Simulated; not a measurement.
C4H12AlBClF

| atom | x (Å) | y (Å) | z (Å) |
| --- | --- | --- | --- |
| Al | -1.5060 | 0.0511 | -0.6259 |
| C | -0.2607 | -0.9838 | 0.8485 |
| C | -1.4193 | -0.7590 | -2.3756 |
| Cl | -3.3551 | 0.2923 | 0.3507 |
| B | 0.6156 | 0.4257 | 0.6129 |
| F | -0.4621 | 1.3977 | -0.3457 |
| C | 1.8669 | 0.2487 | -0.3414 |
| C | 0.7508 | 1.2589 | 1.9479 |
| H | 0.5593 | -1.4942 | 1.3625 |
| H | -0.4762 | -1.7223 | 0.0525 |
| H | -1.0852 | -0.9687 | 1.5677 |
| H | -0.3898 | -0.9070 | -2.7113 |
| H | -1.9203 | -0.1269 | -3.1147 |
| H | -1.9249 | -1.7288 | -2.3907 |
| H | 2.2999 | 1.2173 | -0.6047 |
| H | 1.6523 | -0.2833 | -1.2736 |
| H | 2.6507 | -0.3179 | 0.1738 |
| H | 1.4112 | 0.7426 | 2.6534 |
| H | 1.1970 | 2.2386 | 1.7566 |
| H | -0.2040 | 1.4187 | 2.4570 |

The product side of a reaction path; geometry: PBE0-D4/def2-TZVP.

These are results of an electronic-structure code, RKS PBE0-D4/def2-TZVPP, not measurements.

What will maps of the electron density and electron localisation function show?

C–B (1.58 Å): the density is about 1.4 e/Å³ at the midpoint; the ELF peaks at about 1 between the atoms: localised, covalent bonding.
C–Al (1.93 Å): ρ is about 0.76 e/Å³ halfway; the ELF peaks at about 0.95 between the atoms: a shared but strongly polarised pair.
Al–Cl (2.11 Å): the density is about 0.73 e/Å³ at the midpoint; the ELF peaks at about 0.85 in the valence shell of Cl, 0.9 Å from its nucleus, and is about 0.80 at the midpoint.
Al–B (2.49 Å): ρ at the midpoint is about 0.28 e/Å³, with its minimum of 0.25 e/Å³ about 1.0 Å from Al; the ELF is about 0.20 at the midpoint.

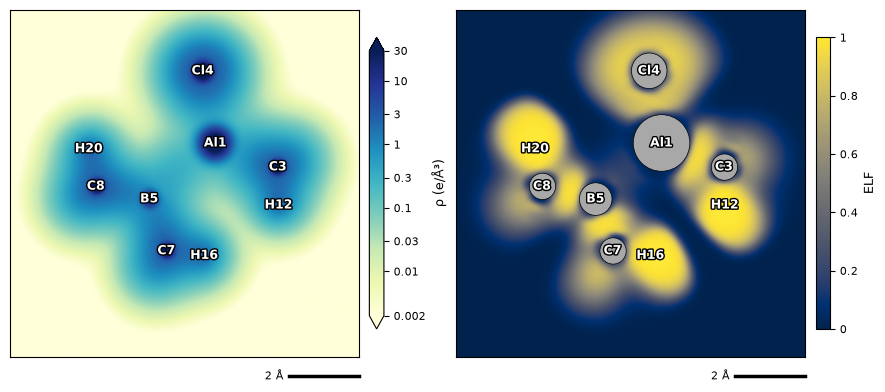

Computed electron density and electron localisation function on the plane of atoms Al1, C3 and H12, in this order. Grey discs cover the atomic cores in the ELF map. 

Cost: the PBE0-D4/def2-TZVPP run behind this (20 atoms in its input) took 2.3 s (wall time) on one NVIDIA H100 GPU, with 4 threads of AMD EPYC 7R13. The command was `dft run in.yaml --threads 4 --pin off --events-out ev --progress --plain --max-ram 41984MiB --backend cuda --devices 0, --max-vram 37GiB`. The host and GPU were shared, and the program was a development build.
